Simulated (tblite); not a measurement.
Geometry relaxation, with input and output: C$_{10}$H$_{10}$O$_{2}$S$_{2}$ (part 1 of 2)

System: C$_{10}$H$_{10}$O$_{2}$S$_{2}$, SMILES COc1csc(-c2cc(OC)cs2)c1.
Method: GFN2-xTB geometry optimisation, gas phase (tblite 0.8.0).

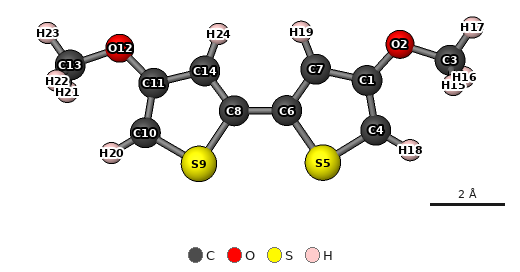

*The structure as given in the input (ball-and-stick view, seen at a tilt; atoms are numbered from 1 in the order of the input).*

### Input
```
{"job": {"xc": "GFN2-xTB", "basis": "xTB", "kind": "relax"}, "charge": 0, "multiplicity": 1}
C      2.948200    -0.085100     0.044300
O      3.929500     0.545900     0.717700
C      5.266100     0.166200     0.364800
C      3.073300    -1.012400    -0.961200
S      1.557300    -1.550200    -1.535200
C      0.685200    -0.528800    -0.467300
C      1.571300     0.201000     0.316600
C     -0.751400    -0.454600    -0.424300
S     -1.770600    -1.664900    -1.116700
C     -3.204900    -0.847500    -0.634900
C     -2.927500     0.318400     0.034100
O     -3.821600     1.200300     0.553300
C     -5.192600     0.875500     0.370500
C     -1.517800     0.536300     0.153200
H      5.433800    -0.884800     0.554800
H      5.461600     0.423500    -0.671700
H      5.951100     0.745400     0.988900
H      3.972100    -1.441700    -1.381800
H      1.255800     0.909200     1.082600
H     -4.152200    -1.280100    -0.881100
H     -5.445000     0.845300    -0.700000
H     -5.442400    -0.065800     0.858600
H     -5.782700     1.672400     0.832600
H     -1.108200     1.396100     0.650400
```

The first line tells a small driver script what to run in tblite; the rest is the geometry in Å.

Machine: 1 CPU thread, shared host.

Run as:
```bash
OMP_NUM_THREADS=1 python <driver script> task.json out
```

### The program's output
```
step      E/eV     max force
  0   -1118.55867    1.216
  1   -1118.61010    0.310
  2   -1118.61851    0.241
  3   -1118.62559    0.219
  4   -1118.63465    0.234
  5   -1118.64051    0.213
  6   -1118.64439    0.133
  7   -1118.64718    0.107
  8   -1118.64964    0.097
  9   -1118.65120    0.076
 10   -1118.65201    0.059
 11   -1118.65258    0.061
 12   -1118.65316    0.065
 13   -1118.65370    0.054
 14   -1118.65407    0.039
 15   -1118.65407    0.039
 16   -1118.65420    0.030
 17   -1118.65440    0.021
 18   -1118.65444    0.016
 19   -1118.65451    0.018
 20   -1118.65456    0.015
 21   -1118.65462    0.015
 22   -1118.65469    0.018
 23   -1118.65477    0.020
 24   -1118.65485    0.021
 25   -1118.65494    0.022
 26   -1118.65506    0.029
 27   -1118.65522    0.031
 28   -1118.65539    0.032
 29   -1118.65558    0.034
 30   -1118.65579    0.034
 31   -1118.65603    0.034
 32   -1118.65624    0.032
 33   -1118.65637    0.023
 34   -1118.65646    0.029
 35   -1118.65658    0.034
 36   -1118.65676    0.036
 37   -1118.65700    0.031
 38   -1118.65721    0.030
 39   -1118.65739    0.027
 40   -1118.65758    0.031
 41   -1118.65783    0.034
 42   -1118.65808    0.037
 43   -1118.65827    0.025
 44   -1118.65838    0.020
 45   -1118.65847    0.024
 46   -1118.65859    0.033
 47   -1118.65876    0.039
 48   -1118.65895    0.035
 49   -1118.65915    0.032
 50   -1118.65936    0.030
 51   -1118.65952    0.025
 52   -1118.65962    0.022
 53   -1118.65969    0.017
 54   -1118.65976    0.016
 55   -1118.65984    0.019
 56   -1118.65991    0.016
 57   -1118.65998    0.015
 58   -1118.66006    0.021
 59   -1118.66017    0.025
 60   -1118.66029    0.023
 61   -1118.66039    0.021
 62   -1118.66048    0.020
 63   -1118.66059    0.022
 64   -1118.66073    0.032
 65   -1118.66091    0.029
 66   -1118.66109    0.026
 67   -1118.66127    0.026
 68   -1118.66143    0.032
 69   -1118.66159    0.030
 70   -1118.66173    0.027
 71   -1118.66186    0.020
 72   -1118.66192    0.014
 73   -1118.66197    0.015
 74   -1118.66201    0.014
 75   -1118.66205    0.012
 76   -1118.66209    0.014
 77   -1118.66212    0.013
 78   -1118.66216    0.009
 79   -1118.66219    0.013
 80   -1118.66221    0.009
 81   -1118.66224    0.010
 82   -1118.66225    0.008
 83   -1118.66227    0.009
 84   -1118.66228    0.007
 85   -1118.66228    0.007
 86   -1118.66229    0.005
 87   -1118.66229    0.004
 88   -1118.66230    0.005
 89   -1118.66230    0.003
```

### Trajectory as extended XYZ (Å, eV, eV/Å), 12 frames, from step=0 to step=89
```
24
Properties=species:S:1:pos:R:3:forces:R:3 step=0 energy=-1118.55867
C     2.9482   -0.0851    0.0443   -0.9260  -0.1640  -0.3590
O     3.9295    0.5459    0.7177    0.8090  -0.0990   0.0460
C     5.2661    0.1662    0.3648   -0.4670   0.6440   0.3610
C     3.0733   -1.0124   -0.9612    0.4720   0.1090   0.2670
S     1.5573   -1.5502   -1.5352   -0.1920  -0.4910  -0.5140
C     0.6852   -0.5288   -0.4673    0.3630   0.7950   0.8450
C     1.5713    0.2010    0.3166   -0.1290  -0.0800  -0.0430
C    -0.7514   -0.4546   -0.4243   -0.1260   0.4890   0.2650
S    -1.7706   -1.6649   -1.1167   -0.0240  -0.2970  -0.2130
C    -3.2049   -0.8475   -0.6349    0.1340   0.3040   0.1540
C    -2.9275    0.3184    0.0341    0.4530  -0.2930  -0.1290
O    -3.8216    1.2003    0.5533   -0.2560  -0.1150  -0.0570
C    -5.1926    0.8755    0.3705    0.1710   0.3960  -0.1120
C    -1.5178    0.5363    0.1532   -0.2280  -0.1780  -0.0470
H     5.4338   -0.8848    0.5548   -0.0050  -0.3560  -0.0650
H     5.4616    0.4235   -0.6717    0.0330  -0.1180  -0.2660
H     5.9511    0.7454    0.9889   -0.2610   0.0240   0.0630
H     3.9721   -1.4417   -1.3818   -0.3020   0.1370   0.1080
H     1.2558    0.9092    1.0826    0.2020  -0.3520  -0.3840
H    -4.1522   -1.2801   -0.8811    0.0050  -0.0180  -0.0090
H    -5.4450    0.8453   -0.7000    0.0570  -0.1440   0.1870
H    -5.4424   -0.0658    0.8586    0.0060  -0.1540  -0.0640
H    -5.7827    1.6724    0.8326    0.2520  -0.0270   0.0040
H    -1.1082    1.3961    0.6504   -0.0400  -0.0120  -0.0390
24
Properties=species:S:1:pos:R:3:forces:R:3 step=8 energy=-1118.64964
C     2.9257   -0.0897    0.0292    0.0050   0.0050   0.0240
O     3.9252    0.5307    0.7100   -0.0850  -0.0140  -0.0450
C     5.2428    0.1752    0.3654   -0.0580  -0.0240  -0.0060
C     3.0535   -1.0274   -0.9547   -0.0190   0.0290   0.0050
S     1.5217   -1.5561   -1.5380    0.0340  -0.0700  -0.0560
C     0.6841   -0.5026   -0.4430   -0.0350   0.0650   0.0600
C     1.5703    0.2092    0.3199    0.0220   0.0580   0.0750
C    -0.7482   -0.4333   -0.4063    0.0410   0.0340   0.0090
S    -1.7392   -1.6629   -1.1274   -0.0470  -0.0530  -0.0290
C    -3.1817   -0.8548   -0.6438    0.0140   0.0220   0.0130
C    -2.9124    0.3012    0.0315   -0.0040   0.0080  -0.0030
O    -3.8088    1.1841    0.5440    0.0190  -0.0470  -0.0170
C    -5.1721    0.8790    0.3669    0.0250  -0.0260  -0.0050
C    -1.5211    0.5398    0.1674   -0.0030   0.0610   0.0270
H     5.4251   -0.8906    0.5351    0.0040  -0.0160   0.0530
H     5.4586    0.4017   -0.6835   -0.0050   0.0610  -0.0030
H     5.8865    0.7670    1.0123    0.0300  -0.0030  -0.0100
H     3.9492   -1.4323   -1.3774   -0.0300  -0.0640  -0.0490
H     1.2843    0.9108    1.0818    0.0170  -0.0120  -0.0380
H    -4.1341   -1.2821   -0.8841    0.0570  -0.0440  -0.0390
H    -5.4373    0.8242   -0.6948    0.0250   0.0510   0.0130
H    -5.4345   -0.0738    0.8404    0.0200   0.0380   0.0360
H    -5.7218    1.6897    0.8428    0.0000  -0.0290  -0.0200
H    -1.1275    1.4125    0.6546   -0.0280  -0.0280   0.0060
24
Properties=species:S:1:pos:R:3:forces:R:3 step=16 energy=-1118.65420
C     2.9229   -0.0923    0.0265   -0.0030  -0.0040   0.0080
O     3.9173    0.5311    0.7065    0.0030   0.0030  -0.0040
C     5.2347    0.1752    0.3656    0.0150   0.0110   0.0100
C     3.0463   -1.0297   -0.9584    0.0010  -0.0080  -0.0020
S     1.5127   -1.5583   -1.5347   -0.0050  -0.0080  -0.0040
C     0.6826   -0.4968   -0.4377    0.0030  -0.0050  -0.0030
C     1.5714    0.2119    0.3237   -0.0090   0.0150  -0.0150
C    -0.7467   -0.4274   -0.4046    0.0070  -0.0050   0.0070
S    -1.7313   -1.6626   -1.1292    0.0140   0.0070  -0.0030
C    -3.1744   -0.8577   -0.6470   -0.0050   0.0010  -0.0060
C    -2.9102    0.2985    0.0294    0.0020  -0.0020   0.0000
O    -3.8026    1.1801    0.5450   -0.0020   0.0060   0.0080
C    -5.1646    0.8779    0.3674   -0.0140   0.0110   0.0070
C    -1.5217    0.5430    0.1693    0.0070  -0.0040   0.0030
H     5.4195   -0.8894    0.5435   -0.0100   0.0040  -0.0120
H     5.4531    0.4104   -0.6813   -0.0080  -0.0130   0.0020
H     5.8795    0.7671    1.0115    0.0210   0.0150   0.0150
H     3.9330   -1.4476   -1.3882   -0.0030  -0.0180  -0.0090
H     1.2915    0.9184    1.0812    0.0030   0.0100   0.0010
H    -4.1183   -1.2955   -0.8969   -0.0110  -0.0140  -0.0160
H    -5.4284    0.8315   -0.6941    0.0090  -0.0120  -0.0040
H    -5.4282   -0.0703    0.8469    0.0030  -0.0080  -0.0070
H    -5.7142    1.6882    0.8413   -0.0160   0.0210   0.0140
H    -1.1356    1.4143    0.6625   -0.0020  -0.0030   0.0100
24
Properties=species:S:1:pos:R:3:forces:R:3 step=24 energy=-1118.65485
C     2.9256   -0.0915    0.0244   -0.0120  -0.0150  -0.0040
O     3.9184    0.5342    0.7056   -0.0030  -0.0030  -0.0150
C     5.2365    0.1782    0.3677    0.0040  -0.0040  -0.0050
C     3.0470   -1.0341   -0.9567   -0.0090   0.0030  -0.0010
S     1.5114   -1.5610   -1.5315    0.0040  -0.0100   0.0000
C     0.6828   -0.4951   -0.4378    0.0040  -0.0090  -0.0020
C     1.5738    0.2158    0.3187   -0.0050   0.0110   0.0030
C    -0.7467   -0.4274   -0.4021    0.0070   0.0020  -0.0030
S    -1.7301   -1.6596   -1.1328    0.0020   0.0040  -0.0060
C    -3.1754   -0.8565   -0.6516   -0.0020  -0.0080  -0.0050
C    -2.9126    0.2971    0.0304    0.0050   0.0000   0.0050
O    -3.8034    1.1796    0.5491   -0.0020  -0.0140  -0.0030
C    -5.1659    0.8800    0.3697   -0.0080  -0.0050  -0.0020
C    -1.5238    0.5401    0.1738    0.0070   0.0030   0.0030
H     5.4178   -0.8868    0.5440    0.0030  -0.0080   0.0050
H     5.4538    0.4099   -0.6799    0.0050   0.0030  -0.0090
H     5.8838    0.7692    1.0127   -0.0040   0.0060   0.0050
H     3.9290   -1.4591   -1.3900    0.0040   0.0030   0.0140
H     1.2950    0.9245    1.0741    0.0020   0.0200   0.0070
H    -4.1163   -1.2990   -0.9071   -0.0020   0.0140  -0.0010
H    -5.4258    0.8315   -0.6927   -0.0020   0.0030  -0.0060
H    -5.4299   -0.0694    0.8466   -0.0030  -0.0050   0.0040
H    -5.7179    1.6900    0.8427    0.0060   0.0050   0.0020
H    -1.1387    1.4094    0.6709   -0.0010   0.0030   0.0140
24
Properties=species:S:1:pos:R:3:forces:R:3 step=32 energy=-1118.65624
C     2.9276   -0.0917    0.0144   -0.0120   0.0080  -0.0050
O     3.9207    0.5421    0.6868    0.0010   0.0130   0.0060
C     5.2412    0.1820    0.3646    0.0040  -0.0040  -0.0060
C     3.0424   -1.0508   -0.9510    0.0110   0.0050   0.0250
S     1.5034   -1.5806   -1.5130    0.0050   0.0080   0.0230
C     0.6832   -0.4907   -0.4351   -0.0080  -0.0050  -0.0110
C     1.5789    0.2318    0.3047   -0.0150  -0.0020   0.0000
C    -0.7460   -0.4224   -0.3989    0.0000  -0.0060  -0.0010
S    -1.7234   -1.6439   -1.1570    0.0070   0.0160  -0.0030
C    -3.1725   -0.8530   -0.6685   -0.0170   0.0040  -0.0100
C    -2.9151    0.2876    0.0359    0.0070   0.0270   0.0150
O    -3.8070    1.1630    0.5638    0.0060   0.0140   0.0130
C    -5.1707    0.8776    0.3740   -0.0010  -0.0060  -0.0010
C    -1.5280    0.5314    0.1935    0.0140  -0.0130  -0.0030
H     5.4208   -0.8816    0.5499    0.0000  -0.0140   0.0020
H     5.4702    0.4081   -0.6815    0.0070  -0.0020  -0.0140
H     5.8801    0.7769    1.0146    0.0060   0.0030  -0.0040
H     3.9232   -1.4899   -1.3717    0.0140  -0.0030  -0.0040
H     1.3105    0.9620    1.0442   -0.0100  -0.0090  -0.0080
H    -4.1127   -1.2867   -0.9407   -0.0080  -0.0010   0.0010
H    -5.4245    0.8349   -0.6897   -0.0030   0.0000  -0.0160
H    -5.4466   -0.0698    0.8475   -0.0120  -0.0170   0.0030
H    -5.7159    1.6932    0.8454   -0.0010  -0.0040   0.0040
H    -1.1514    1.3901    0.7158    0.0070  -0.0090  -0.0060
```

Run time: the GFN2-xTB geometry optimisation behind this (24 atoms in its input) needed 1.1 s of wall time on one thread of Arm Neoverse V2. The machine was shared with other jobs, which can slow a run.
